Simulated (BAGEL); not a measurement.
# CuNH3Cl (SMILES [NH3]->[Cu][Cl]) at PBE0/cc-pVDZ (density fitting with qzvpp-jkfit)

Aim: the energy change on altering one bond length of CuNH3Cl at PBE0/cc-pVDZ (density fitting with qzvpp-jkfit), from 2 runs. 

The results are computed with BAGEL 1.2.2.

6 further runs of the same task are left out: 6 that didn't finish.

### Step 1. The molecule

CuNH3Cl: 6 atoms, total charge 0, spin state singlet. As SMILES, `[NH3]->[Cu][Cl]`. The shape comes from GFN2-xTB, which is rough for such elements, and wasn't checked as a minimum.

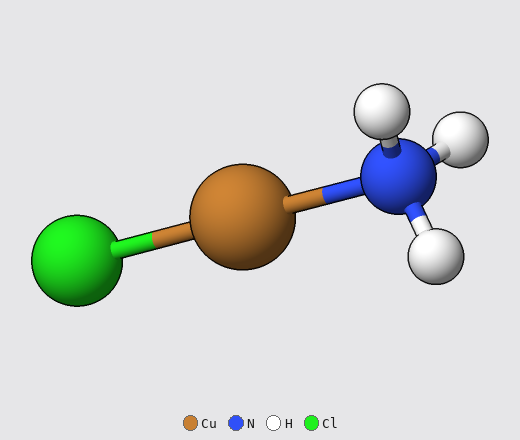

The structure, seen from a chosen angle (copper orange, nitrogen blue, hydrogen white, chlorine green).

### Step 2. The energy at PBE0/cc-pVDZ (density fitting with qzvpp-jkfit)

Input file input.json:

```json
{ "bagel" : [

{
  "title" : "molecule",
  "basis" : "cc-pvdz.json",
  "df_basis" : "qzvpp-jkfit",
  "angstrom" : true,
  "geometry" : [
    { "atom" : "Cu", "xyz" : [      -0.013220,       0.007560,      -1.101800 ] },
    { "atom" : "N", "xyz" : [       0.001570,      -0.001220,       0.809460 ] },
    { "atom" : "H", "xyz" : [      -0.411340,       0.858800,       1.157820 ] },
    { "atom" : "H", "xyz" : [       0.961850,      -0.072200,       1.133760 ] },
    { "atom" : "H", "xyz" : [      -0.531890,      -0.796570,       1.148850 ] },
    { "atom" : "Cl", "xyz" : [      -0.006980,       0.003620,      -3.148090 ] }
  ]
},

{ "title" : "ks", "xc_func" : "pbe0" },

{ "title" : "print", "file" : "orbitals.molden", "orbitals" : true }

]}
```

The basis set cc-pVDZ is read from a file made from the Basis Set Exchange's data (not shown).

Started as:

```console
$ BAGEL_NUM_THREADS=1 BAGEL input.json > input.out
```

Log:

```text
* using 1 threads per process

  ===============================================================
  ===============================================================

  *** Geometry ***

  { "atom" : "Cu", "xyz" : [     -0.024982,      0.014286,     -2.082100 ] },
  { "atom" : "N", "xyz" : [      0.002967,     -0.002305,      1.529658 ] },
  { "atom" : "H", "xyz" : [     -0.777320,      1.622897,      2.187963 ] },
  { "atom" : "H", "xyz" : [      1.817633,     -0.136438,      2.142496 ] },
  { "atom" : "H", "xyz" : [     -1.005126,     -1.505299,      2.171012 ] },
  { "atom" : "Cl", "xyz" : [     -0.013190,      0.006841,     -5.949028 ] },

  Number of auxiliary basis functions:      523

  Since a DF basis is specified, we compute 2- and 3-index integrals:
    o Being stored without compression. Storage requirement is 0.034 GB

  Number of basis functions:       90
  Number of electrons      :       56

    * METHOD: MOLECULE                             0.89

  *** Kohn-Sham DFT ***

    * Removing 9838 points whose weight is below 1.00e-10
    * Grid points: 79598

  === Nuclear Repulsion ===
   236.4681224465

       - DIIS with orbital gradients will be used.

  === KS iteration (pbe0 / cc-pvdz.json) ===
      0      -1950.07519626          0.13392740           0.80
      1      -1952.24492511          0.21708706           0.84
      2      -1977.76460040          0.26053267           0.73
      3      -2117.40827291          0.15409520           0.75
      4      -2151.14518903          0.11621752           0.77
      5      -2144.18286032          0.15730888           0.78
      6      -2147.77417683          0.16609708           0.92
      7      -2103.78799010          0.21206276           0.90
      8      -2156.61829242          0.02441324           0.83
      9      -2156.28386930          0.04313973           0.77
     10      -2156.95139129          0.00470957           0.79
     11      -2156.95917550          0.00273056           0.75
     12      -2156.96120556          0.00096342           0.86
     13      -2156.96169924          0.00007377           0.87
     14      -2156.96170239          0.00001336           0.76
     15      -2156.96170245          0.00000319           0.81
     16      -2156.96170245          0.00000170           0.84
     17      -2156.96170245          0.00000149           0.84
     18      -2156.96170245          0.00000051           0.69
     19      -2156.96170245          0.00000017           0.69
     20      -2156.96170245          0.00000002           0.70
     21      -2156.96170245          0.00000001           0.68
    * SCF iteration converged.

    * Permanent dipole moment:
           (   -0.010912,     0.005549,    -3.406099) a.u.

    * METHOD: KS                                  18.81

    * METHOD: PRINT                                0.01

  ===============================================================
```

Wall time 20 s (1 thread of Intel Xeon at 2.50GHz (Skylake/Cascade Lake), shared host); peak memory 0.38 GiB.

### Step 3. The distorted shape at the same level

Input file input.json:

```json
{ "bagel": [

{
  "title": "molecule",
  "basis": "cc-pvdz.json",
  "df_basis": "qzvpp-jkfit",
  "angstrom": true,
  "geometry": [
    { "atom": "Cu", "xyz": [       0.110651,      -0.250441,      -1.206306 ] },
    { "atom": "N", "xyz": [       0.125441,      -0.259221,       0.704954 ] },
    { "atom": "H", "xyz": [      -0.411340,       0.858800,       1.157820 ] },
    { "atom": "H", "xyz": [       1.085721,      -0.330201,       1.029254 ] },
    { "atom": "H", "xyz": [      -0.408019,      -1.054571,       1.044344 ] },
    { "atom": "Cl", "xyz": [       0.116891,      -0.254381,      -3.252596 ] }
  ]
},

{
  "title": "ks",
  "xc_func": "pbe0"
},

{
  "title": "print",
  "file": "orbitals.molden",
  "orbitals": true
}

]}
```

The basis set cc-pVDZ is read from a file made from the Basis Set Exchange's data (not shown).

Started as:

```console
$ BAGEL_NUM_THREADS=1 BAGEL input.json > input.out
```

Log:

```text
* using 1 threads per process

  ===============================================================
  ===============================================================

  *** Geometry ***

  { "atom" : "Cu", "xyz" : [      0.209100,     -0.473265,     -2.279588 ] },
  { "atom" : "N", "xyz" : [      0.237049,     -0.489857,      1.332170 ] },
  { "atom" : "H", "xyz" : [     -0.777320,      1.622897,      2.187963 ] },
  { "atom" : "H", "xyz" : [      2.051715,     -0.623989,      1.945008 ] },
  { "atom" : "H", "xyz" : [     -0.771044,     -1.992850,      1.973524 ] },
  { "atom" : "Cl", "xyz" : [      0.220892,     -0.480710,     -6.146516 ] },

  Number of auxiliary basis functions:      523

  Since a DF basis is specified, we compute 2- and 3-index integrals:
    o Being stored without compression. Storage requirement is 0.034 GB

  Number of basis functions:       90
  Number of electrons      :       56

    * METHOD: MOLECULE                             0.89

  *** Kohn-Sham DFT ***

    * Removing 9454 points whose weight is below 1.00e-10
    * Grid points: 79982

  === Nuclear Repulsion ===
   234.9566577594

       - DIIS with orbital gradients will be used.

  === KS iteration (pbe0 / cc-pvdz.json) ===
      0      -1950.56603827          0.13373946           0.80
      1      -1953.92001036          0.21749195           0.82
      2      -1977.79388433          0.25948985           0.72
      3      -2118.57934053          0.15284181           0.87
      4      -2150.85901045          0.11695699           0.71
      5      -2144.79174445          0.15200540           0.75
      6      -2149.36930644          0.14812897           0.84
      7      -2105.75790860          0.20208095           0.92
      8      -2156.28251633          0.03679254           0.72
      9      -2156.52298874          0.02909807           0.81
     10      -2156.90287492          0.00588077           0.84
     11      -2156.91656975          0.00265968           0.65
     12      -2156.92013790          0.00045205           0.67
     13      -2156.92028960          0.00007188           0.74
     14      -2156.92029304          0.00002832           0.84
     15      -2156.92029324          0.00003757           0.78
     16      -2156.92029374          0.00000356           0.71
     17      -2156.92029374          0.00000331           0.82
     18      -2156.92029375          0.00000103           0.58
     19      -2156.92029375          0.00000033           0.74
     20      -2156.92029375          0.00000013           0.89
     21      -2156.92029375          0.00000013           0.75
     22      -2156.92029375          0.00000003           0.63
     23      -2156.92029375          0.00000000           0.66
    * SCF iteration converged.

    * Permanent dipole moment:
           (    0.032956,    -0.085405,    -3.400422) a.u.

    * METHOD: KS                                  19.72

    * METHOD: PRINT                                0.01

  ===============================================================
```

Wall time 21 s (1 thread of Intel Xeon at 2.50GHz (Skylake/Cascade Lake), shared host); peak memory 0.38 GiB.

### Step 4. Outcome

At PBE0/cc-pVDZ (density fitting with qzvpp-jkfit):

| quantity | value |
| --- | --- |
| first shape: total energy | -2156.96170 Eh |
| first shape: dipole moment | 8.66 D |
| first shape: HOMO energy | -6.53 eV |
| first shape: LUMO energy | -0.71 eV |
| first shape: HOMO–LUMO gap | 5.81 eV |
| distorted shape: total energy | -2156.92029 Eh |
| distorted shape: dipole moment | 8.65 D |
| distorted shape: HOMO energy | -6.53 eV |
| distorted shape: LUMO energy | -1.57 eV |
| distorted shape: HOMO–LUMO gap | 4.96 eV |
| energy change with the N2–H3 bond stretched from 1.016 to 1.320 Å | 1.127 eV |

In words: With the N2–H3 bond stretched from 1.016 to 1.320 Å the energy rises by 1.13 eV (26 kcal/mol). The first shape isn't relaxed at this level, so the change isn't measured from a minimum.
